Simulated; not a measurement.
**C₂H₇FSi (SMILES CC[SiH2]F): density, localisation and related maps**

Input

```
crystal:
  periodic: [false, false, false]
  atoms:
    - {symbol: C, position_ang: [-1.107504, -1.133729, 0.600025]}
    - {symbol: C, position_ang: [0.187137, -1.576860, 1.274636]}
    - {symbol: F, position_ang: [0.339740, 0.630151, 3.074592]}
    - {symbol: Si, position_ang: [1.220973, -0.182844, 1.958298]}
    - {symbol: H, position_ang: [-1.762498, -0.604313, 1.302324]}
    - {symbol: H, position_ang: [-1.668982, -1.990393, 0.207122]}
    - {symbol: H, position_ang: [-0.911986, -0.456166, -0.240943]}
    - {symbol: H, position_ang: [0.825676, -2.133530, 0.570291]}
    - {symbol: H, position_ang: [-0.022457, -2.274674, 2.098905]}
    - {symbol: H, position_ang: [1.587160, 0.795722, 0.895161]}
    - {symbol: H, position_ang: [2.442789, -0.696378, 2.638566]}
basis:
  gaussian:
    orbitals: def2-TZVPD
hamiltonian:
  xc: pbe0
output: {forces: true, orbitals: {seedname: orbitals}}
```

Command:

```sh
dft run input.yaml --threads 2 --pin off --max-ram 4350MiB --events-out events.jsonl --progress --plain --runs-dir runs
```

Geometry: PBE0-D3(BJ)/pcseg-1.

Theory: isolated molecule in a Gaussian basis; Kohn-Sham density functional theory, functional PBE0.

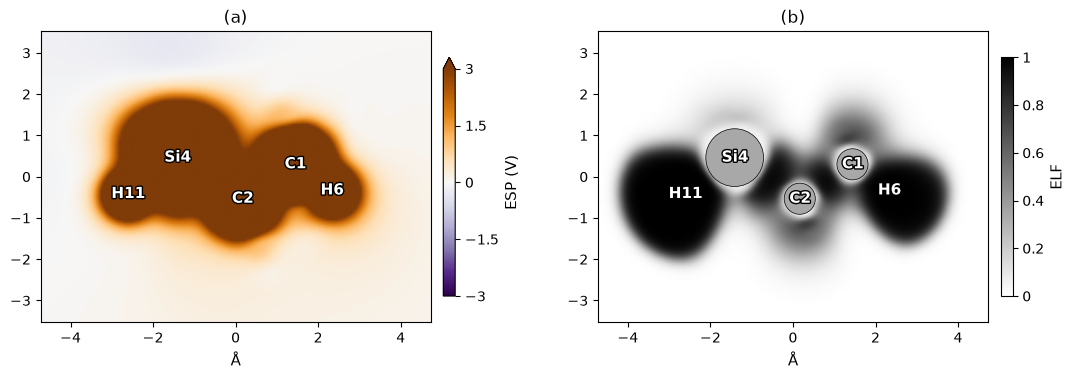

Figure 1. (a) electrostatic potential; (b) electron localisation function on the plane of atoms C2, C1 and H6. Grey discs cover the atomic cores in the ELF map.

Interpret the plot.

- The section cuts through C, Si and H sites.
- C–C (1.53 Å): the ELF peaks at about 0.95 between the atoms; localised, covalent bonding.
- C–Si (1.87 Å): the ELF peaks at about 0.95 between the atoms: localised, covalent bonding.
- C–H (1.10 Å): the ELF climbs to about 1 towards the hydrogen, as it does in any bond to H (a covalent bond by its length).
- Si–H (1.49 Å): the ELF climbs to about 1 towards the hydrogen.
- In this plane, outside the dense part of the molecule, the potential is most negative (−0.3 V) near F3, which lies off the plane.

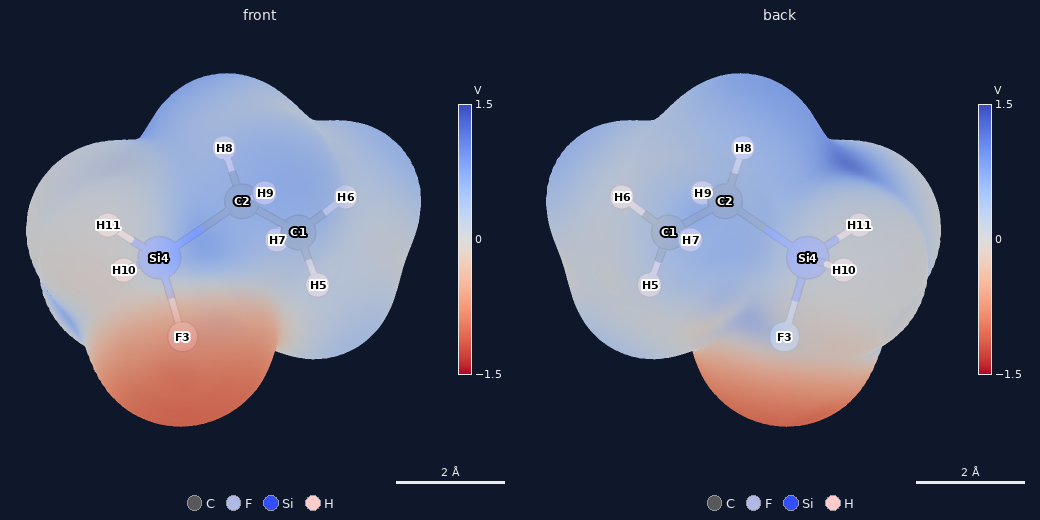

Figure 2. The electrostatic potential painted on the density surface at 0.001 e/bohr³, seen from the front and from behind; the colour scale runs from red (negative) to blue (positive).

Where is the surface potential most negative and most positive?

The most negative region (about −1.0 V, or −23 kcal/mol for a unit charge) lies over F3, the most positive (about +1.0 V, or +23 kcal/mol for a unit charge) over Si4.

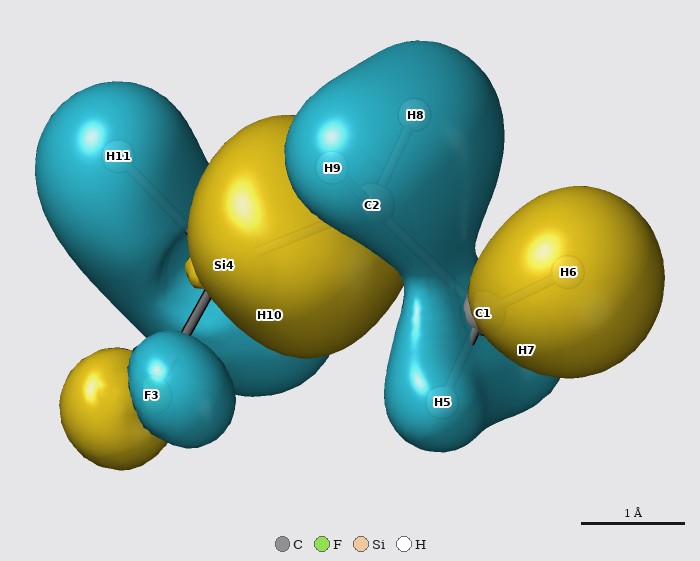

Figure 3. The HOMO at ±0.08 Å⁻³ᐟ² (yellow and cyan are the two phases), seen at a tilt.

Describe this orbital and give its energy.

Its weight (Hirshfeld) is mainly on C2 (about 30 %), Si4 (about 20 %), C1 (about 10 %) and H6 (about 10 %). Its energy is −8.64 eV.

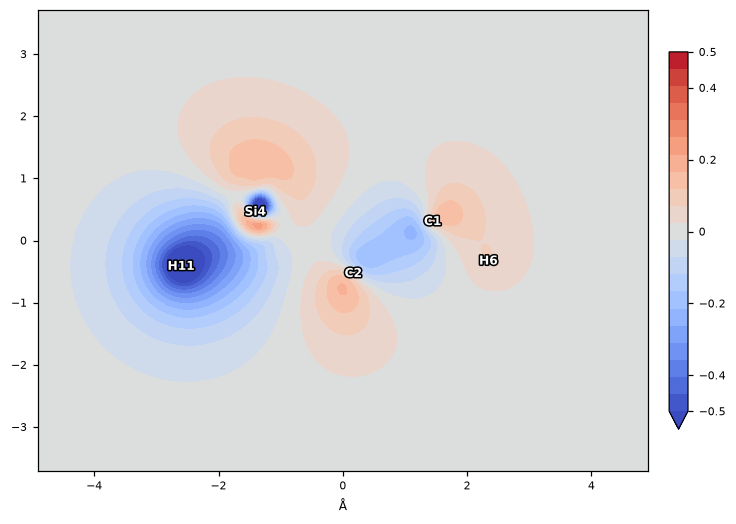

Figure 4. The HOMO−1 on the plane of atoms C1, C2 and Si4 (values in Å⁻³ᐟ²; the overall sign is arbitrary).

Where does this orbital lie, and at what energy?

Its weight (Hirshfeld) is mainly on Si4 (about 30 %), H11 (about 25 %), H10 (about 25 %) and F3 (about 10 %). Its energy is −9.37 eV.

Cost: the run behind this (11 atoms in its input) took 5.7 s of wall time on 2 threads of Arm Neoverse V2. The host was shared, and the program was a development build.
